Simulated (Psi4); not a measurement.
# CH4O (methanol) at 4 levels

Wanted: a comparison of 4 runs (HF/def2-TZVP, M06-2X/def2-TZVP, wB97M-V/def2-TZVP, CCSD/def2-TZVP) of CH4O (methanol). 

The calculation is run with Psi4 1.11.

## (1) Starting point

CH4O: 6 atoms, total charge 0, spin state singlet. SMILES: `CO`. The O2–H6 distance was set to 1.247 Å, away from the relaxed value.

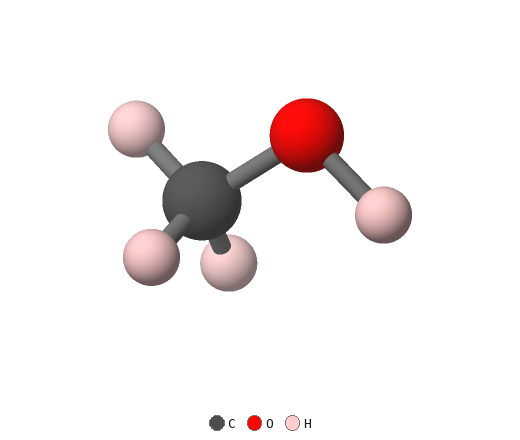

The structure, seen from a chosen angle (carbon dark grey, oxygen red, hydrogen pink).

## (2) Energy and forces at HF/def2-TZVP (run 1)

File run.py:

```python
import numpy as np
from ase.calculators.psi4 import Psi4
from ase import Atoms

a = Atoms(['C', 'O', 'H', 'H', 'H', 'H'], positions=[
    [-0.291520, -0.408990, -0.305399],
    [-0.368120, 0.114910, 1.000401],
    [-1.067820, -1.169990, -0.390599],
    [0.675680, -0.885190, -0.508899],
    [-0.475820, 0.352810, -1.073099],
    [0.512100, 0.988500, 1.129100],
])
calc = Psi4(atoms=a, method='hf', basis='def2-TZVP', memory='1600MB', num_threads=1, charge=0, multiplicity=1, label='psi4-calc', reference='rhf')
calc.psi4.set_options({'puream': True, 'e_convergence': 1e-09, 'd_convergence': 1e-08, 'scf_type': 'pk'})
a.calc = calc

forces = a.get_forces()
print(f'energy: {a.get_potential_energy():.6f} eV')
print('forces / eV A^-1')
print(np.round(forces, 5))
```

Run with:

```
$ python run.py
```

psi4-calc.dat:

```text
[...]
  Running in c1 symmetry.
[...]
  Nuclear repulsion =   39.232308465703966
[...]
  Multiplicity = 1
[...]
  Nalpha       = 9
  Nbeta        = 9
[...]
    Number of basis functions: 86
[...]
   @RHF iter   1:  -114.93796471368195   -7.00814e-01   4.91488e-03 DIIS/ADIIS
[...]
   @RHF iter  12:  -115.03700164478050   -1.15108e-12   2.31337e-09 DIIS
[...]
    Orbital Energies [Eh]
    ---------------------
    Doubly Occupied:
       1A    -20.576599     2A    -11.267894     3A     -1.318424
       4A     -0.904194     5A     -0.641337     6A     -0.616610
       7A     -0.587276     8A     -0.477009     9A     -0.444943
[...]
  @RHF Final Energy:  -115.03700164478050
   => Energetics <=
    Nuclear Repulsion Energy =             39.2323084657039658
    One-Electron Energy =                -234.8700458050511770
    Two-Electron Energy =                  80.6007356945667084
    Total Energy =                       -115.0370016447805028
[...]
  -Total Gradient:
     Atom            X                  Y                   Z
    ------   -----------------  -----------------  -----------------
       1       -0.003120297297    -0.002370072132     0.001129048140
       2       -0.097080782641    -0.093065636582    -0.007032550784
       3       -0.003161280448    -0.003904720535    -0.002084735123
       4        0.006360733659    -0.003543337716    -0.002205021104
       5       -0.001232518339     0.004609649191    -0.005925528369
       6        0.098234145067     0.098274117774     0.016118787240
[...]
```

Standard output:

```text
energy: -3130.316259 eV
forces / eV A^-1
[[ 0.16045  0.12187 -0.05806]
 [ 4.99209  4.78563  0.36163]
 [ 0.16256  0.20079  0.1072 ]
 [-0.32708  0.18221  0.11339]
 [ 0.06338 -0.23704  0.3047 ]
 [-5.0514  -5.05346 -0.82886]]
```

Run time: 2.8 s. Hardware: 1 thread of AMD EPYC 9B45 (Zen 5), shared host; peak memory 0.31 GiB.

## (3) Energy and gradient at M06-2X/def2-TZVP (run 2)

File job.py:

```python
import psi4

psi4.set_memory(1600000000)
psi4.set_num_threads(1)
psi4.set_output_file('output.dat', False)

mol = psi4.geometry("""
0 1
C     -0.291520    -0.408990    -0.305399
O     -0.368120     0.114910     1.000401
H     -1.067820    -1.169990    -0.390599
H      0.675680    -0.885190    -0.508899
H     -0.475820     0.352810    -1.073099
H      0.512100     0.988500     1.129100
symmetry c1
no_reorient
no_com
""")

options = {'basis': 'def2-TZVP', 'puream': True, 'e_convergence': 1e-09, 'd_convergence': 1e-08, 'scf_type': 'pk', 'dft_radial_points': 99, 'dft_spherical_points': 590}
psi4.set_options(options)

result, w = psi4.gradient("m06-2x", return_wfn=True)
psi4.oeprop(w, "MAYER_INDICES", "LOWDIN_CHARGES", "DIPOLE", title="M06-2X")
print('gradient / Eh bohr^-1')
print(result.np.round(6))
print(f'energy = {w.energy():.10f} Eh')
```

Run with:

```
$ python job.py
```

output.dat:

```text
[...]
  Running in c1 symmetry.
[...]
  Nuclear repulsion =   39.232308465703966
[...]
  Multiplicity = 1
[...]
  Nalpha       = 9
  Nbeta        = 9
[...]
    Number of basis functions: 86
[...]
   @RKS iter   1:  -115.50311276644344   -4.48424e-01   6.85328e-03 ADIIS/DIIS
[...]
   @RKS iter  10:  -115.67067639327885   -3.93925e-11   9.24334e-09 DIIS
[...]
    Orbital Energies [Eh]
    ---------------------
    Doubly Occupied:
       1A    -19.640557     2A    -10.573920     3A     -1.107625
       4A     -0.755148     5A     -0.549296     6A     -0.512098
       7A     -0.491778     8A     -0.393061     9A     -0.346530
[...]
  @RKS Final Energy:  -115.67067639327885
   => Energetics <=
    Nuclear Repulsion Energy =             39.2323084657039658
    One-Electron Energy =                -234.9647868448157624
    Two-Electron Energy =                  87.4709753877462077
    DFT Exchange-Correlation Energy =      -7.4091734019132609
    Empirical Dispersion Energy =           0.0000000000000000
    VV10 Nonlocal Energy =                  0.0000000000000000
    Total Energy =                       -115.6706763932788533
[...]
  -Total Gradient:
     Atom            X                  Y                   Z
    ------   -----------------  -----------------  -----------------
       1       -0.005571487417    -0.003104695413     0.004518752785
       2       -0.081267820797    -0.082550359095    -0.016095865634
       3        0.000627496710    -0.000323872666    -0.001964014098
       4        0.001795491501    -0.000565075817    -0.000307344661
       5       -0.000091047968     0.001449100932    -0.001230447534
       6        0.084509164995     0.085070449801     0.015026515810
[...]
```

Standard output:

```text
gradient / Eh bohr^-1
[[-5.5710e-03 -3.1050e-03  4.5190e-03]
 [-8.1268e-02 -8.2550e-02 -1.6096e-02]
 [ 6.2700e-04 -3.2400e-04 -1.9640e-03]
 [ 1.7950e-03 -5.6500e-04 -3.0700e-04]
 [-9.1000e-05  1.4490e-03 -1.2300e-03]
 [ 8.4509e-02  8.5070e-02  1.5027e-02]]
energy = -115.6706763933 Eh
```

Wall time 19 s (1 thread of AMD EPYC 9B45 (Zen 5), shared host); peak memory 0.97 GiB.

Run 3 isn't shown in full; the table further down has it.

## (4) A single-point energy at CCSD/def2-TZVP (run 4)

File job.py:

```python
import psi4

psi4.set_memory(1600000000)
psi4.set_num_threads(1)
psi4.set_output_file('run.log', False)

molecule = psi4.geometry("""
0 1
C     -0.291520    -0.408990    -0.305399
O     -0.368120     0.114910     1.000401
H     -1.067820    -1.169990    -0.390599
H      0.675680    -0.885190    -0.508899
H     -0.475820     0.352810    -1.073099
H      0.512100     0.988500     1.129100
units angstrom
symmetry c1
no_reorient
no_com
""")

psi4.set_options({
    'basis': 'def2-TZVP',
    'puream': True,
    'e_convergence': 1e-09,
    'd_convergence': 1e-08,
    'scf_type': 'pk',
    'num_frozen_docc': 2,
})

E, wfn = psi4.energy("ccsd", return_wfn=True)
print(f'total energy {E:.8f} hartree = {E * 27.211386:.5f} eV')
```

Run with:

```
$ python job.py
```

run.log:

```text
[...]
  Running in c1 symmetry.
[...]
  Nuclear repulsion =   39.232308465703966
[...]
  Multiplicity = 1
[...]
  Nalpha       = 9
  Nbeta        = 9
[...]
    Number of basis functions: 86
[...]
   @RHF iter   1:  -114.93796471368218   -7.00814e-01   4.91488e-03 DIIS/ADIIS
[...]
   @RHF iter  12:  -115.03700164478045   -9.66338e-13   2.31337e-09 DIIS
[...]
    Orbital Energies [Eh]
    ---------------------
    Doubly Occupied:
       1A    -20.576599     2A    -11.267894     3A     -1.318424
       4A     -0.904194     5A     -0.641337     6A     -0.616610
       7A     -0.587276     8A     -0.477009     9A     -0.444943
[...]
  @RHF Final Energy:  -115.03700164478045
   => Energetics <=
    Nuclear Repulsion Energy =             39.2323084657039658
    One-Electron Energy =                -234.8700458050512339
    Two-Electron Energy =                  80.6007356945668221
    Total Energy =                       -115.0370016447804460
[...]
 Multipole Moments:
 ------------------------------------------------------------------------------------
     Multipole            Electronic (a.u.)      Nuclear  (a.u.)        Total (a.u.)
 ------------------------------------------------------------------------------------
 L = 1.  Multiply by 2.5417464519 to convert [e a0] to [Debye]
 Dipole X            :         10.0609405           -9.5430035            0.5179369
 Dipole Y            :          4.5079303           -4.2491059            0.2588244
 Dipole Z            :        -10.5512547           10.0671701           -0.4840846
 Magnitude           :                                                    0.7547097
[...]
      * MP2 total energy                      = -115.464914666509131
[...]
      * CCSD total energy                     = -115.484797371348776
```

The script printed:

```text
total energy -115.48479737 hartree = -3142.50140 eV
```

Run time: 8.7 s. Hardware: 1 thread of AMD EPYC 9B45 (Zen 5), shared host; peak memory 0.77 GiB.

## (5) The series

| run | level | integration grid | properties | energy (Eh) | dipole moment (D) | HOMO energy (eV) | LUMO energy (eV) | wall time |
| --- | --- | --- | --- | --- | --- | --- | --- | --- |
| 1 | HF/def2-TZVP | – | – | -115.037002 | 1.92 | -12.11 | 2.84 | 2.8 s |
| 2 | M06-2X/def2-TZVP | 99 radial × 590 angular | (mayer, lowdin, dipole) | -115.670676 | 1.82 | -9.43 | 0.42 | 19 s |
| 3 | wB97M-V/def2-TZVP | 99 radial × 590 angular | – | -115.671113 | 1.76 | -10.18 | 1.40 | 54 s |
| 4 | CCSD/def2-TZVP | – | – | -115.484797 | – | -12.11 | 2.84 | 8.7 s |

## (6) Summary of results

| quantity | value |
| --- | --- |
| run 4: total energy | -115.48480 Eh |
| run 4: HOMO energy (Hartree–Fock orbitals) | -12.11 eV |
| run 4: LUMO energy (Hartree–Fock orbitals) | 2.84 eV |
| run 4: HOMO–LUMO gap (Hartree–Fock orbitals) | 14.94 eV |
| run 4: correlation energy (2 core orbitals frozen) | -447.8 mEh |
| run 4: T1 diagnostic | 0.011 |

What this shows: Over runs 1, 2, 3 the dipole moment (its size) runs from 1.76 D (wB97M-V/def2-TZVP) to 1.92 D (HF/def2-TZVP). Over runs 1, 2, 3 the HOMO–LUMO gap runs from 9.85 eV (M06-2X/def2-TZVP) to 14.94 eV (HF/def2-TZVP). Exact exchange widens orbital gaps. Totals of different functionals can't be ranked against each other. All runs together took 84 s, the longest 54 s.
